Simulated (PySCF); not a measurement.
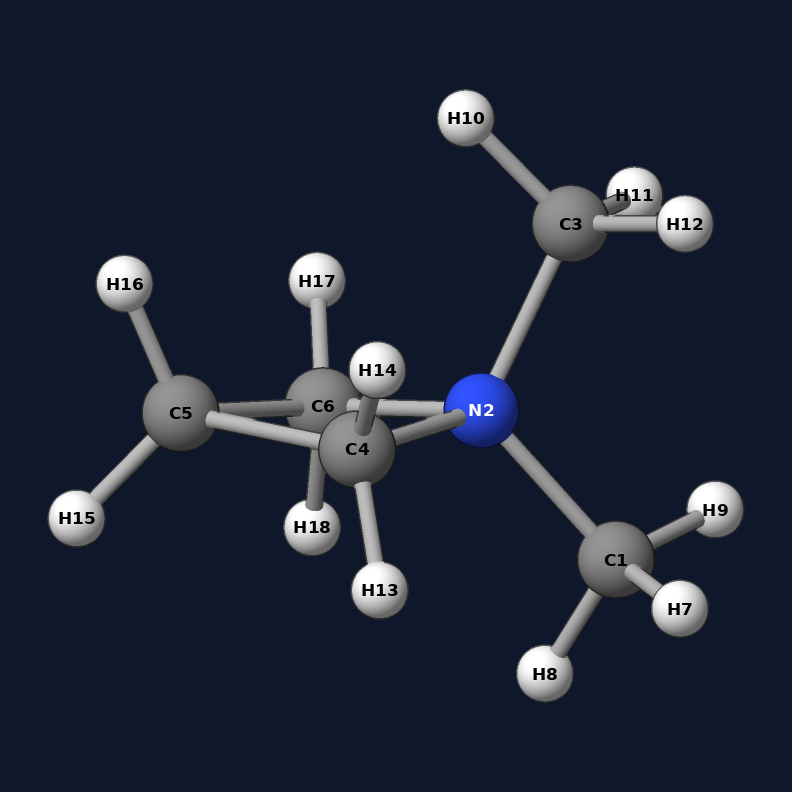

The questions are on isotropic NMR shieldings of the C atoms. State: charge +1, singlet. Geometry: a frame of a GFN2-xTB molecular-dynamics simulation, not a minimum. Level of theory: GIAO PBE0/pcSseg-1 NMR shielding, non-relativistic, gas phase (PySCF 2.14.0).

Which C atom is the most shielded (lowest chemical shift)?

C5 (174.1 ppm).

Which C atom is the least shielded (highest chemical shift)?

C6 (116.8 ppm).

How wide is the range of C shifts?

57.3 ppm.

List the isotropic NMR shieldings of the C atoms.

| atom | σ (ppm) |
| --- | --- |
| C1 | 129.8 |
| C3 | 128.4 |
| C4 | 127.9 |
| C5 | 174.1 |
| C6 | 116.8 |

Timing: the PBE0/pcSseg-1 NMR shielding run behind this (18 atoms in its input) took 46 s (wall time) on one thread (processor not recorded).
